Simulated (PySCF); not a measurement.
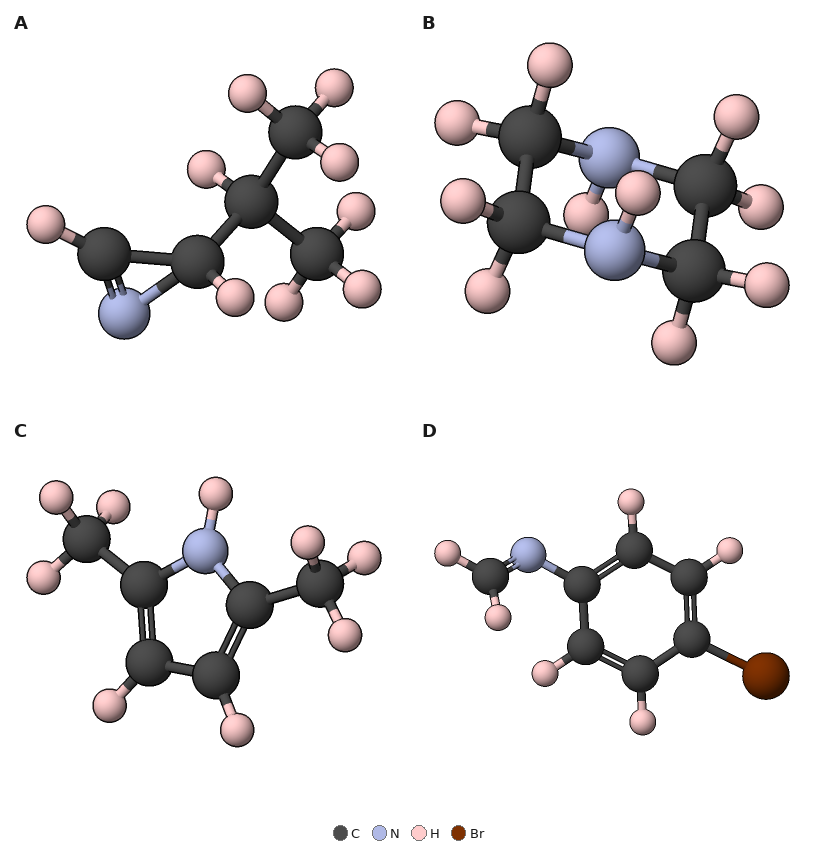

Simulated data, not a measurement (program: PySCF).

```xyz
16
charge 0, multiplicity 1
C    -2.6509   -1.0143   -0.7178
C    -1.3351   -0.3627   -0.5036
C    -1.0033    0.9424   -0.2455
C     0.4108    1.0168   -0.1353
C     0.9128   -0.2437   -0.3325
C     2.3065   -0.7533   -0.3300
N    -0.1605   -1.0658   -0.5542
H    -3.4484   -0.2821   -0.5916
H    -2.7437   -1.4346   -1.7247
H    -2.8298   -1.8250   -0.0037
H    -1.7056    1.7561   -0.1485
H     1.0007    1.8978    0.0664
H     2.5791   -1.2113   -1.2866
H     2.4702   -1.5013    0.4529
H     2.9983    0.0692   -0.1495
H    -0.0957   -2.0545   -0.7176
```

Which panel shows the molecule in this file?

Answer. C. The file holds C6H9N, `Cc1ccc(C)[nH]1`.

Cost: 4 timed runs behind this (inputs of 15 to 16 atoms) needed 44 to 89 s of wall time each, on one thread of various AMD EPYC and Intel Xeon processors. The hosts were shared with other jobs.
